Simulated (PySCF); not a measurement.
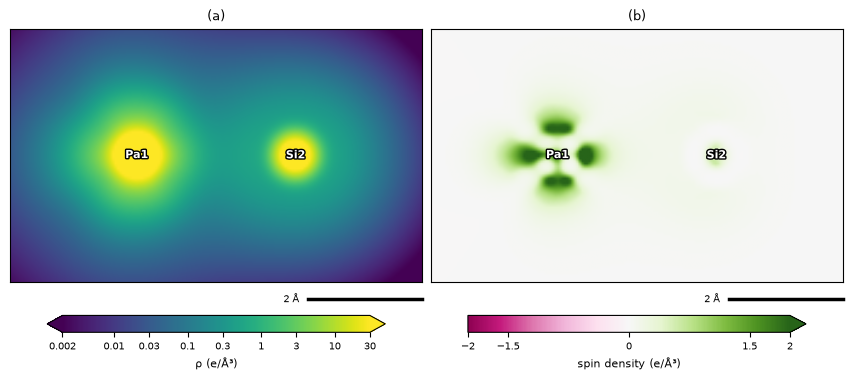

*PaSi (sextet). (a) electron density; (b) spin density on a plane that holds the molecular axis.*

The calculation used PySCF 2.14.0, PBE0/ANO-RCC-VDZP, spin-free X2C-1e, Gaussian nucleus, at a bond length of 2.784 Å.

```xyz
2

Pa    0.0000    0.0000   -0.3007
Si    0.0000    0.0000    2.4833
```

Question: Interpret the plot.

Answer:
- Atoms in the plane: Pa and Si.
- Pa–Si (2.78 Å): ρ at the midpoint is about 0.47 e/Å³.
- The unpaired spin (5 electrons) lies mostly on Pa1 (about 3.3) and Si2 (about 1.7), in electrons by Hirshfeld's partition.
